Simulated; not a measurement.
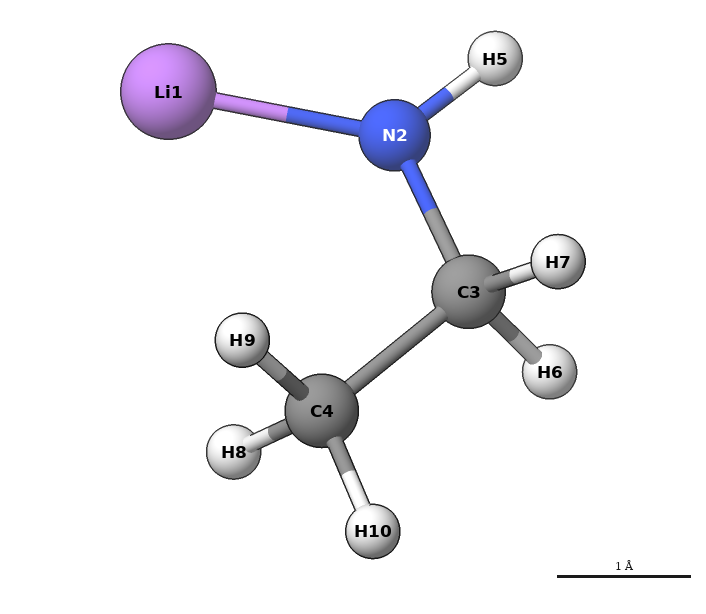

Orthographic view with a scale bar. The geometry was computed by an optimisation with PBE0-D4/def2-TZVP. No frequency run is at hand to confirm it as a minimum.

Reconstruct the coordinates (Å) as seen: x to the right, y up, z towards the viewer, origin at the mean of the atomic positions.

```xyz
10
C2H6LiN
Li  -1.60   1.53  -0.75
N    0.11   1.20  -0.65
C    0.66   0.02  -0.04
C   -0.44  -0.88   0.49
H    0.86   1.78  -0.99
H    1.27  -0.58  -0.74
H    1.34   0.25   0.81
H   -1.11  -1.19  -0.33
H   -1.04  -0.34   1.24
H   -0.06  -1.78   0.96
```

The PBE0-D4/def2-TZVP run behind this (10 atoms in its input) needed 22 s of wall time on 2 threads of Arm Neoverse V1. The host was shared with other jobs. The program was a development build.
